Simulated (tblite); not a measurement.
**Geometry relaxation, with input and output: C$_{8}$H$_{23}$ClF$_{2}$OSi$_{5}$ (part 1 of 2)**

C$_{8}$H$_{23}$ClF$_{2}$OSi$_{5}$, SMILES F[Si]1(F)CC[Si@@H](Cl)CC[SiH2]CC[Si@H](O[SiH3])CC1, computed with GFN2-xTB geometry optimisation, gas phase (tblite 0.8.0).

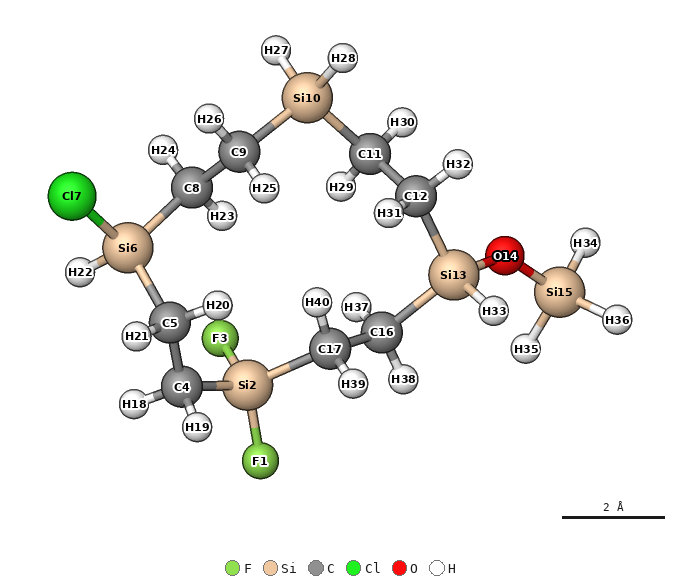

Fig. 1: The starting structure (ball-and-stick view, seen at a tilt; atoms are numbered from 1 in the order of the input). Bond lengths as drawn: Cl–Si 2.05 Å, C–C 1.53 to 1.54 Å, C–H 1.09 to 1.11 Å, C–Si 1.87 to 1.90 Å, F–Si 1.59 to 1.61 Å, H–Si 1.47 to 1.49 Å and O–Si 1.64 to 1.67 Å.

### Input
```
{"job": {"xc": "GFN2-xTB", "basis": "xTB", "kind": "relax"}, "charge": 0, "multiplicity": 1}
F      0.012600    -4.181700    -0.248000
Si    -0.655200    -2.715700    -0.205900
F     -0.835400    -2.160400    -1.682000
C     -2.348900    -2.811600     0.581300
C     -3.078300    -1.510000     0.947900
Si    -3.727400    -0.434800    -0.473600
Cl    -5.420200     0.527100     0.167100
C     -2.466800     0.866900    -1.011000
C     -2.099500     1.931900     0.025900
Si    -0.735200     3.126600    -0.492900
C      0.903100     2.196200    -0.602100
C      1.501200     1.766400     0.752100
Si     2.718500     0.314900     0.678800
O      4.069100     0.691000    -0.232800
Si     5.549300     0.075800    -0.597900
C      1.796800    -1.194200    -0.012200
C      0.496000    -1.547800     0.711300
H     -2.989800    -3.436300    -0.057800
H     -2.228800    -3.383700     1.527200
H     -2.444500    -0.889300     1.600100
H     -3.956100    -1.778800     1.546100
H     -4.122200    -1.293800    -1.607900
H     -1.562700     0.344200    -1.328300
H     -2.879400     1.347900    -1.911600
H     -1.791600     1.466100     0.966500
H     -2.999900     2.536600     0.265200
H     -1.064100     3.708100    -1.822100
H     -0.617300     4.221400     0.504000
H      0.732800     1.329200    -1.245800
H      1.635200     2.828000    -1.121600
H      0.722200     1.479000     1.452900
H      2.016500     2.626300     1.209800
H      3.146500    -0.003900     2.051400
H      6.241300     0.959200    -1.556100
H      5.382900    -1.272800    -1.208800
H      6.365500    -0.045600     0.632500
H      1.594000    -0.980000    -1.085700
H      2.480000    -2.052600    -0.010300
H      0.733700    -1.975800     1.695600
H     -0.090800    -0.634500     0.899100
```

The first line tells a small driver script what to run in tblite; the rest is the geometry in Å.

Hardware: 1 CPU thread, shared host.

Launched with:
```bash
OMP_NUM_THREADS=1 python <driver script> task.json out
```

### The program's output
```
step      E/eV     max force
  0   -1519.41624    0.929
  1   -1519.50372    0.484
  2   -1519.54115    0.371
  3   -1519.57935    0.353
  4   -1519.61683    0.424
  5   -1519.64660    0.409
  6   -1519.67102    0.301
  7   -1519.68733    0.191
  8   -1519.69649    0.142
  9   -1519.70076    0.160
 10   -1519.70364    0.166
 11   -1519.70701    0.148
 12   -1519.71096    0.175
 13   -1519.71470    0.111
 14   -1519.71752    0.101
 15   -1519.71981    0.106
 16   -1519.72213    0.143
 17   -1519.72449    0.129
 18   -1519.72662    0.081
 19   -1519.72840    0.074
 20   -1519.73002    0.091
 21   -1519.73166    0.106
 22   -1519.73324    0.071
 23   -1519.73468    0.069
 24   -1519.73609    0.074
 25   -1519.73773    0.087
 26   -1519.73970    0.089
 27   -1519.74171    0.082
 28   -1519.74347    0.082
 29   -1519.74511    0.069
 30   -1519.74687    0.076
 31   -1519.74875    0.094
 32   -1519.75044    0.084
 33   -1519.75170    0.067
 34   -1519.75260    0.055
 35   -1519.75332    0.051
 36   -1519.75397    0.050
 37   -1519.75463    0.047
 38   -1519.75536    0.058
 39   -1519.75610    0.061
 40   -1519.75675    0.061
 41   -1519.75727    0.051
 42   -1519.75777    0.038
 43   -1519.75777    0.038
 44   -1519.75804    0.032
 45   -1519.75859    0.029
 46   -1519.75875    0.033
 47   -1519.75927    0.030
 48   -1519.75954    0.034
 49   -1519.75984    0.034
 50   -1519.76012    0.030
 51   -1519.76045    0.034
 52   -1519.76080    0.036
 53   -1519.76122    0.037
 54   -1519.76168    0.043
 55   -1519.76214    0.040
 56   -1519.76255    0.030
 57   -1519.76295    0.032
 58   -1519.76335    0.032
 59   -1519.76373    0.030
 60   -1519.76404    0.030
 61   -1519.76430    0.030
 62   -1519.76456    0.031
 63   -1519.76486    0.034
 64   -1519.76514    0.028
 65   -1519.76540    0.028
 66   -1519.76567    0.031
 67   -1519.76600    0.040
 68   -1519.76636    0.046
 69   -1519.76668    0.031
 70   -1519.76695    0.035
 71   -1519.76724    0.034
 72   -1519.76762    0.050
 73   -1519.76805    0.054
 74   -1519.76846    0.033
 75   -1519.76882    0.032
 76   -1519.76921    0.035
 77   -1519.76968    0.056
 78   -1519.77021    0.054
 79   -1519.77074    0.035
 80   -1519.77122    0.034
 81   -1519.77172    0.050
 82   -1519.77225    0.056
 83   -1519.77279    0.048
 84   -1519.77328    0.042
 85   -1519.77370    0.035
 86   -1519.77406    0.033
 87   -1519.77435    0.028
 88   -1519.77458    0.029
 89   -1519.77479    0.026
 90   -1519.77499    0.033
 91   -1519.77516    0.023
 92   -1519.77531    0.021
 93   -1519.77545    0.021
 94   -1519.77559    0.029
 95   -1519.77573    0.026
 96   -1519.77587    0.020
 97   -1519.77600    0.019
 98   -1519.77615    0.027
 99   -1519.77631    0.030
100   -1519.77647    0.020
101   -1519.77662    0.022
102   -1519.77676    0.028
103   -1519.77689    0.034
104   -1519.77704    0.025
105   -1519.77718    0.018
106   -1519.77731    0.025
107   -1519.77744    0.033
108   -1519.77757    0.027
109   -1519.77771    0.025
110   -1519.77787    0.024
111   -1519.77804    0.033
112   -1519.77821    0.033
113   -1519.77835    0.022
114   -1519.77848    0.023
115   -1519.77861    0.033
116   -1519.77880    0.049
117   -1519.77904    0.051
118   -1519.77931    0.032
119   -1519.77954    0.031
120   -1519.77971    0.020
121   -1519.77984    0.028
122   -1519.77998    0.023
123   -1519.78013    0.025
124   -1519.78028    0.023
125   -1519.78044    0.031
126   -1519.78065    0.039
127   -1519.78088    0.031
128   -1519.78093    0.071
129   -1519.78117    0.021
130   -1519.78127    0.019
131   -1519.78158    0.027
132   -1519.78178    0.037
133   -1519.78206    0.033
134   -1519.78222    0.026
135   -1519.78235    0.028
136   -1519.78247    0.026
137   -1519.78262    0.026
138   -1519.78279    0.025
139   -1519.78297    0.029
140   -1519.78317    0.026
141   -1519.78340    0.030
142   -1519.78368    0.027
143   -1519.78394    0.036
144   -1519.78425    0.035
145   -1519.78453    0.055
146   -1519.78490    0.033
147   -1519.78520    0.028
148   -1519.78545    0.028
149   -1519.78575    0.030
150   -1519.78604    0.064
151   -1519.78634    0.036
152   -1519.78670    0.029
153   -1519.78708    0.038
154   -1519.78735    0.036
155   -1519.78774    0.042
156   -1519.78803    0.036
157   -1519.78829    0.029
158   -1519.78851    0.025
159   -1519.78874    0.027
160   -1519.78898    0.057
161   -1519.78932    0.035
162   -1519.78986    0.056
163   -1519.79010    0.048
164   -1519.79045    0.036
165   -1519.79085    0.045
166   -1519.79132    0.043
167   -1519.79173    0.034
168   -1519.79205    0.026
169   -1519.79231    0.043
170   -1519.79256    0.051
171   -1519.79283    0.036
172   -1519.79320    0.030
173   -1519.79342    0.031
174   -1519.79373    0.045
175   -1519.79401    0.038
176   -1519.79426    0.030
177   -1519.79444    0.023
178   -1519.79460    0.028
179   -1519.79477    0.031
180   -1519.79493    0.028
181   -1519.79507    0.027
182   -1519.79517    0.015
183   -1519.79524    0.018
184   -1519.79531    0.014
185   -1519.79538    0.013
186   -1519.79544    0.014
187   -1519.79551    0.017
188   -1519.79559    0.018
189   -1519.79566    0.022
190   -1519.79572    0.018
191   -1519.79578    0.015
192   -1519.79584    0.016
193   -1519.79590    0.014
194   -1519.79597    0.011
195   -1519.79602    0.012
196   -1519.79607    0.015
197   -1519.79612    0.016
198   -1519.79618    0.014
199   -1519.79624    0.014
200   -1519.79629    0.017
201   -1519.79634    0.016
202   -1519.79639    0.012
203   -1519.79643    0.010
204   -1519.79647    0.009
205   -1519.79651    0.011
206   -1519.79654    0.010
207   -1519.79659    0.012
208   -1519.79664    0.018
209   -1519.79670    0.020
210   -1519.79676    0.015
211   -1519.79682    0.013
212   -1519.79687    0.016
213   -1519.79692    0.016
214   -1519.79696    0.016
215   -1519.79700    0.010
216   -1519.79703    0.008
217   -1519.79706    0.013
218   -1519.79710    0.017
219   -1519.79713    0.015
220   -1519.79717    0.011
221   -1519.79719    0.007
222   -1519.79722    0.012
223   -1519.79724    0.013
224   -1519.79726    0.010
225   -1519.79728    0.011
226   -1519.79730    0.008
227   -1519.79732    0.011
228   -1519.79734    0.011
229   -1519.79737    0.009
230   -1519.79739    0.009
231   -1519.79741    0.008
232   -1519.79743    0.010
233   -1519.79746    0.012
234   -1519.79750    0.010
235   -1519.79753    0.008
236   -1519.79755    0.009
237   -1519.79758    0.013
238   -1519.79761    0.013
239   -1519.79764    0.010
240   -1519.79767    0.009
241   -1519.79770    0.010
242   -1519.79773    0.011
243   -1519.79776    0.011
244   -1519.79779    0.012
245   -1519.79782    0.013
246   -1519.79785    0.012
247   -1519.79788    0.008
248   -1519.79790    0.009
249   -1519.79793    0.010
250   -1519.79796    0.010
251   -1519.79799    0.011
252   -1519.79802    0.009
253   -1519.79804    0.008
254   -1519.79806    0.010
255   -1519.79808    0.012
256   -1519.79809    0.009
257   -1519.79811    0.006
258   -1519.79813    0.007
259   -1519.79814    0.009
260   -1519.79815    0.009
261   -1519.79817    0.006
262   -1519.79818    0.007
263   -1519.79820    0.008
264   -1519.79821    0.011
265   -1519.79823    0.009
266   -1519.79824    0.008
267   -1519.79826    0.007
268   -1519.79827    0.009
269   -1519.79829    0.011
270   -1519.79830    0.009
271   -1519.79832    0.007
272   -1519.79834    0.007
273   -1519.79835    0.009
274   -1519.79836    0.009
275   -1519.79837    0.007
276   -1519.79839    0.006
277   -1519.79840    0.008
278   -1519.79842    0.008
279   -1519.79843    0.007
280   -1519.79844    0.008
281   -1519.79846    0.007
282   -1519.79847    0.007
283   -1519.79848    0.006
284   -1519.79849    0.005
285   -1519.79850    0.005
286   -1519.79851    0.007
287   -1519.79852    0.006
288   -1519.79853    0.006
289   -1519.79854    0.006
290   -1519.79855    0.006
291   -1519.79856    0.006
292   -1519.79857    0.007
293   -1519.79858    0.008
294   -1519.79860    0.007
295   -1519.79861    0.008
296   -1519.79863    0.009
297   -1519.79864    0.009
298   -1519.79865    0.009
299   -1519.79867    0.008
300   -1519.79868    0.007
301   -1519.79869    0.007
302   -1519.79870    0.006
303   -1519.79872    0.008
304   -1519.79873    0.008
305   -1519.79874    0.008
306   -1519.79875    0.008
307   -1519.79877    0.007
308   -1519.79878    0.010
309   -1519.79879    0.011
310   -1519.79881    0.009
311   -1519.79883    0.008
312   -1519.79885    0.009
313   -1519.79887    0.009
314   -1519.79888    0.009
315   -1519.79890    0.010
316   -1519.79892    0.007
317   -1519.79893    0.006
318   -1519.79894    0.006
319   -1519.79895    0.010
320   -1519.79897    0.010
321   -1519.79898    0.008
322   -1519.79900    0.007
323   -1519.79901    0.006
324   -1519.79902    0.006
325   -1519.79903    0.007
326   -1519.79904    0.007
327   -1519.79905    0.005
328   -1519.79906    0.006
329   -1519.79908    0.006
330   -1519.79909    0.009
331   -1519.79910    0.008
332   -1519.79911    0.005
333   -1519.79913    0.008
334   -1519.79914    0.008
335   -1519.79916    0.008
336   -1519.79917    0.008
337   -1519.79918    0.008
338   -1519.79920    0.009
339   -1519.79922    0.010
340   -1519.79924    0.008
341   -1519.79925    0.005
342   -1519.79926    0.005
343   -1519.79927    0.007
344   -1519.79928    0.007
345   -1519.79929    0.007
346   -1519.79930    0.006
347   -1519.79930    0.007
348   -1519.79931    0.008
```

Cost: the GFN2-xTB geometry optimisation behind this (40 atoms in its input) took 17 s of wall time on one thread of Arm Neoverse V1. The machine was shared with other jobs.
